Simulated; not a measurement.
# Nudged elastic band of SnH₃SO (charge −1)

- system: SnH₃SO, charge −1, SMILES [O-][S][SnH3]
- method: RKS PBE/def2-SVP

It belongs to a series of runs on one base structure; here: band between the two ends. Figures and captions count atoms from 1; the log counts them from 0 in places.

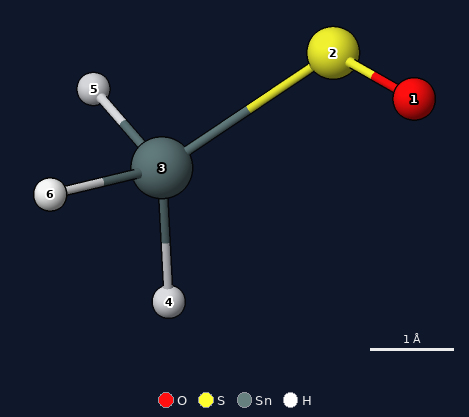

Figure 1. The input geometry (ball-and-stick view, seen at a tilt; atoms are numbered from 1 in the order of the input). Sticks mark near contacts. Bond lengths as drawn: H–Sn 1.78 to 1.80 Å, O–S 1.58 Å and S–Sn 2.56 Å.

Results in brief:

```tsv
quantity	value
outcome	converged
highest image above the start	0.029 eV
highest image above the end	0.029 eV
hardware	1 thread of Arm Neoverse V2, 24 GiB of memory available, shared host
wall time	2.1 min
peak memory	0.12 GiB
```

Remarks:

Whether the highest image is a saddle point, and of what order, was not checked.

The input:
```yaml
crystal:
  periodic: [false, false, false]
  atoms:
    - { symbol: O, position_ang: [0.255367, -2.621449, 1.444367] }
    - { symbol: S, position_ang: [1.049593, -1.611565, 0.531773] }
    - { symbol: Sn, position_ang: [-0.140324, 0.520429, -0.251143] }
    - { symbol: H, position_ang: [-1.558608, 0.515915, -1.354183] }
    - { symbol: H, position_ang: [1.06887, 1.373324, -1.235314] }
    - { symbol: H, position_ang: [-0.674906, 1.823356, 0.8645] }
total_charge: -1
basis:
  gaussian: { orbitals: def2-SVP }
hamiltonian:
  xc: pbe
neb:
  order_check: false
  images: 7
  f_tol: 0.03
  max_iterations: 60
  initial_path: idpp
  final_atoms:
    - { symbol: O, position_ang: [0.77757868, -2.79432659, 0.76974327] }
    - { symbol: S, position_ang: [0.3949177, -1.39132022, 1.37635758] }
    - { symbol: Sn, position_ang: [-0.14803507, 0.52285129, -0.23915999] }
    - { symbol: H, position_ang: [-1.56982076, 0.52125625, -1.3375419] }
    - { symbol: H, position_ang: [1.05545022, 1.22583474, -1.37197163] }
    - { symbol: H, position_ang: [-0.51009877, 1.91571453, 0.80257266] }
```

Command:
```bash
dft run input.yaml --threads 1 --pin off --max-ram 2048MiB --backend cpu --events-out ev --progress --plain --runs-dir out
```

What the program printed:
```
Engine: dft, aarch64-unknown-linux-gnu
Functional definition: PBE
  parameter kappa = 0.804
  parameter beta = 0.06672455060314922
  exchange = pbe_x(kappa = kappa, mu = beta*pi^2/3)
  correlation = pbe_c(beta = beta)
813 factors; their error is unknown
mean field evaluation 1: about -18746.5253 eV, gradient 3.2e1 eV
mean field evaluation 2: about -18737.5500 eV, gradient 6.2e1 eV
mean field evaluation 4: about -18749.9215 eV, gradient 4.1e0 eV
mean field evaluation 8: about -18749.9488 eV, gradient 8.7e-2 eV
mean field evaluation 16: about -18749.9488 eV, gradient 8.5e-6 eV
mean field -18749.94880869 eV, -689.0479095475 hartree, gradient 8.5e-6 eV, S^2 0.000000; 1 other end points of the search recorded, 0 dependent functions left out
the calculation of the forces begins
reference -18749.94884355 eV, -689.0479108288 hartree; 25, 25 occupied and 48, 48 virtual orbitals, 813 factors
813 factors; their error is unknown
mean field evaluation 32: about -18749.9488 eV, gradient 1.4e-3 eV
mean field -18749.94880219 eV, -689.0479093086 hartree, gradient 2.1e-5 eV, S^2 0.000000; 1 other end points of the search recorded, 0 dependent functions left out
[... from here on the field's lines of each further geometry are left out, up to the last ...]
NEB iter   1: max|band force component| = 1.762e0 eV/Å  barrier→ = 0.4539 eV  barrier← = 0.4539 eV  Δτ_max = 0.1852 Å  (364 SCF iters)
NEB iter   2: max|band force component| = 7.470e-1 eV/Å  barrier→ = 0.2113 eV  barrier← = 0.2113 eV  Δτ_max = 0.1415 Å  (244 SCF iters)
NEB iter   3: max|band force component| = 3.358e-1 eV/Å  barrier→ = 0.1534 eV  barrier← = 0.1534 eV  CI = image 4  Δτ_max = 0.1182 Å  (215 SCF iters)
NEB iter   4: max|band force component| = 2.864e-1 eV/Å  barrier→ = 0.1064 eV  barrier← = 0.1064 eV  CI = image 4  Δτ_max = 0.2000 Å  (205 SCF iters)
NEB iter   5: max|band force component| = 3.129e-1 eV/Å  barrier→ = 0.0566 eV  barrier← = 0.0566 eV  CI = image 4  Δτ_max = 0.1005 Å  (223 SCF iters)
NEB iter   6: max|band force component| = 1.594e-1 eV/Å  barrier→ = 0.0407 eV  barrier← = 0.0407 eV  CI = image 4  Δτ_max = 0.1003 Å  (209 SCF iters)
NEB iter   7: max|band force component| = 1.060e-1 eV/Å  barrier→ = 0.0314 eV  barrier← = 0.0314 eV  CI = image 4  Δτ_max = 0.0842 Å  (206 SCF iters)
NEB iter   8: max|band force component| = 7.574e-2 eV/Å  barrier→ = 0.0291 eV  barrier← = 0.0291 eV  CI = image 4  Δτ_max = 0.0296 Å  (201 SCF iters)
NEB iter   9: max|band force component| = 5.700e-2 eV/Å  barrier→ = 0.0290 eV  barrier← = 0.0290 eV  CI = image 4  Δτ_max = 0.0269 Å  (202 SCF iters)
NEB iter  10: max|band force component| = 3.744e-2 eV/Å  barrier→ = 0.0292 eV  barrier← = 0.0292 eV  CI = image 4  Δτ_max = 0.0096 Å  (203 SCF iters)
the calculation of the forces begins
reference -18749.94384712 eV, -689.0477272133 hartree; 25, 25 occupied and 48, 48 virtual orbitals, 813 factors
813 factors; their error is unknown
mean field evaluation 832: about -18749.9198 eV, gradient 2.5e-2 eV
mean field -18749.91981810 eV, -689.0468441630 hartree, gradient 1.2e-5 eV, S^2 0.000000; 2 other end points of the search recorded, 0 dependent functions left out
the calculation of the forces begins
reference -18749.91985238 eV, -689.0468454227 hartree; 25, 25 occupied and 48, 48 virtual orbitals, 813 factors
NEB iter  11: max|band force component| = 2.286e-2 eV/Å  barrier→ = 0.0290 eV  barrier← = 0.0290 eV  CI = image 4  Δτ_max = 0.0000 Å  (498 SCF iters)
```

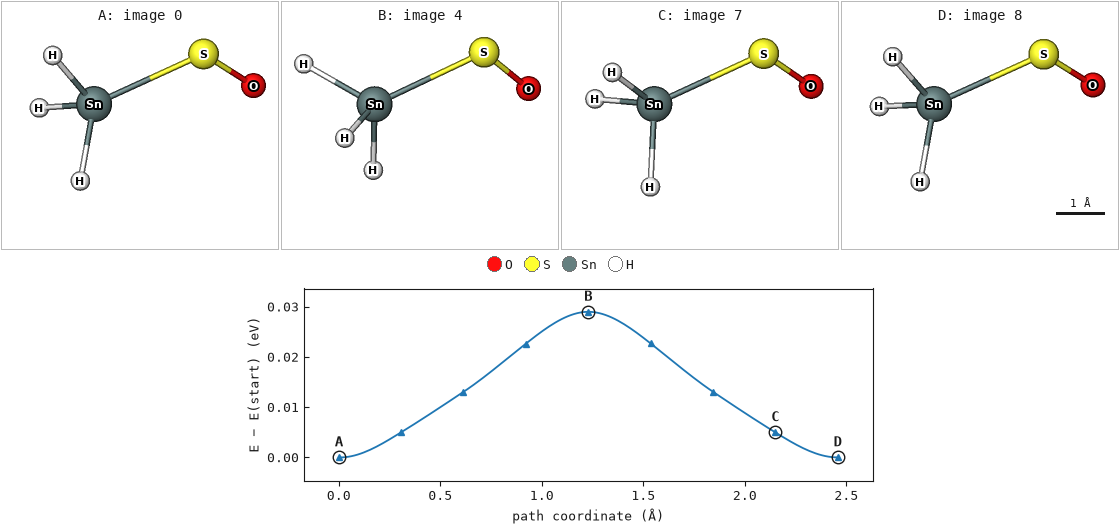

Figure 2. Images of the last band (counted from 0; ball-and-stick, seen at a tilt) above the energy along the path; the line is a cubic interpolation that uses the forces. The highest image is number 4, 0.029 eV above the start and 0.029 eV above the end (the climbing image); start and end have the same energy. The path is 2.46 Å long. The band converged in 11 iterations.

```
Total energy: -18749.91985238 eV, -689.0468454227 hartree
Atom 0 at    -0.009776    -2.701616     0.963086 Å, force    -0.010481    -0.012728    -0.003460 eV/Å
Atom 1 at     0.886149    -1.421138     1.197624 Å, force     0.009504     0.014814     0.001884 eV/Å
Atom 2 at     0.037406     0.587508    -0.182002 Å, force     0.000326    -0.002547     0.001289 eV/Å
Atom 3 at    -1.382099     0.078933    -1.101996 Å, force     0.001496    -0.000236     0.001211 eV/Å
Atom 4 at     1.033944     1.358790    -1.467954 Å, force    -0.000937     0.000594     0.000256 eV/Å
Atom 5 at    -0.565633     2.097533     0.591242 Å, force     0.000092     0.000102    -0.001180 eV/Å
Dipole moment:     0.130213     0.760390    -0.172290 e Å
this run last wrote the band of iteration 11 to [file]
```

The last band as extended XYZ (Å, eV, eV/Å):
```
6
Properties=species:S:1:pos:R:3:forces:R:3 image=0 energy=-18749.94881
O     0.2554   -2.6214    1.4444    0.0090   0.0082  -0.0086
S     1.0496   -1.6116    0.5318   -0.0103  -0.0082   0.0091
Sn   -0.1403    0.5204   -0.2511    0.0061  -0.0020  -0.0012
H    -1.5586    0.5159   -1.3542   -0.0002   0.0041   0.0051
H     1.0689    1.3733   -1.2353   -0.0002  -0.0004   0.0001
H    -0.6749    1.8234    0.8645   -0.0043  -0.0017  -0.0046
6
Properties=species:S:1:pos:R:3:forces:R:3 image=1 energy=-18749.94380
O     0.1066   -2.6206    1.3556    0.0058   0.0012   0.0129
S     1.0611   -1.5893    0.6380    0.0033  -0.0046  -0.0085
Sn   -0.0627    0.5417   -0.2358   -0.0065   0.0009  -0.0026
H    -1.5112    0.3549   -1.2640   -0.0037   0.0118  -0.0089
H     1.0536    1.4277   -1.3037    0.0032  -0.0048   0.0053
H    -0.6474    1.8856    0.8098   -0.0021  -0.0046   0.0017
6
Properties=species:S:1:pos:R:3:forces:R:3 image=2 energy=-18749.93576
O    -0.0130   -2.6232    1.2383   -0.0015   0.0016   0.0176
S     1.0558   -1.5533    0.7816    0.0061   0.0014  -0.0151
Sn   -0.0005    0.5632   -0.2145   -0.0030  -0.0066  -0.0048
H    -1.4494    0.2080   -1.1788   -0.0032   0.0080  -0.0086
H     1.0356    1.4490   -1.3690    0.0037   0.0005   0.0067
H    -0.6285    1.9564    0.7423   -0.0021  -0.0049   0.0042
6
Properties=species:S:1:pos:R:3:forces:R:3 image=3 energy=-18749.92617
O    -0.0566   -2.6568    1.0935   -0.0184  -0.0054   0.0198
S     1.0084   -1.4952    0.9796    0.0164   0.0160  -0.0249
Sn    0.0310    0.5818   -0.1908    0.0026  -0.0130   0.0013
H    -1.3995    0.1083   -1.1173    0.0005   0.0019  -0.0057
H     1.0249    1.4227   -1.4236    0.0049   0.0045   0.0049
H    -0.6083    2.0392    0.6586   -0.0060  -0.0040   0.0046
6
Properties=species:S:1:pos:R:3:forces:R:3 image=4 energy=-18749.91982
O    -0.0098   -2.7016    0.9631   -0.0105  -0.0127  -0.0035
S     0.8861   -1.4211    1.1976    0.0095   0.0148   0.0019
Sn    0.0374    0.5875   -0.1820    0.0003  -0.0025   0.0013
H    -1.3821    0.0789   -1.1020    0.0015  -0.0002   0.0012
H     1.0339    1.3588   -1.4680   -0.0009   0.0006   0.0003
H    -0.5656    2.0975    0.5912    0.0001   0.0001  -0.0012
6
Properties=species:S:1:pos:R:3:forces:R:3 image=5 energy=-18749.92610
O     0.1075   -2.7331    0.8827    0.0100  -0.0189  -0.0178
S     0.7041   -1.3543    1.3719   -0.0119   0.0291   0.0130
Sn    0.0252    0.5840   -0.1840   -0.0004  -0.0091   0.0065
H    -1.3919    0.1049   -1.1280   -0.0049   0.0041   0.0008
H     1.0626    1.2674   -1.4921    0.0007  -0.0079  -0.0045
H    -0.5075    2.1310    0.5495    0.0065   0.0027   0.0020
6
Properties=species:S:1:pos:R:3:forces:R:3 image=6 energy=-18749.93572
O     0.2611   -2.7509    0.8868    0.0153  -0.0112  -0.0077
S     0.5225   -1.3061    1.4692   -0.0110   0.0134   0.0110
Sn   -0.0113    0.5676   -0.2016   -0.0065  -0.0038  -0.0015
H    -1.4302    0.2002   -1.2052   -0.0061   0.0088  -0.0041
H     1.1047    1.1565   -1.4897    0.0011  -0.0069  -0.0002
H    -0.4468    2.1328    0.5406    0.0072  -0.0003   0.0025
6
Properties=species:S:1:pos:R:3:forces:R:3 image=7 energy=-18749.94381
O     0.4048   -2.7582    0.9728    0.0138  -0.0024   0.0031
S     0.3825   -1.2755    1.5119   -0.0083   0.0009   0.0053
Sn   -0.0562    0.5385   -0.2445   -0.0037  -0.0001  -0.0055
H    -1.4783    0.3399   -1.3069   -0.0056   0.0124  -0.0069
H     1.1364    1.0606   -1.4880   -0.0004  -0.0055  -0.0001
H    -0.3893    2.0948    0.5546    0.0041  -0.0053   0.0040
6
Properties=species:S:1:pos:R:3:forces:R:3 image=8 energy=-18749.94880
O     0.5831   -2.7557    1.0350   -0.0015   0.0025   0.0015
S     0.2712   -1.2843    1.5044    0.0016  -0.0052   0.0029
Sn   -0.1091    0.5073   -0.2885    0.0007  -0.0018  -0.0081
H    -1.4980    0.4918   -1.4280    0.0002  -0.0004  -0.0004
H     1.1656    1.0347   -1.4386   -0.0003   0.0011  -0.0008
H    -0.4129    2.0062    0.6157   -0.0008   0.0038   0.0048
```
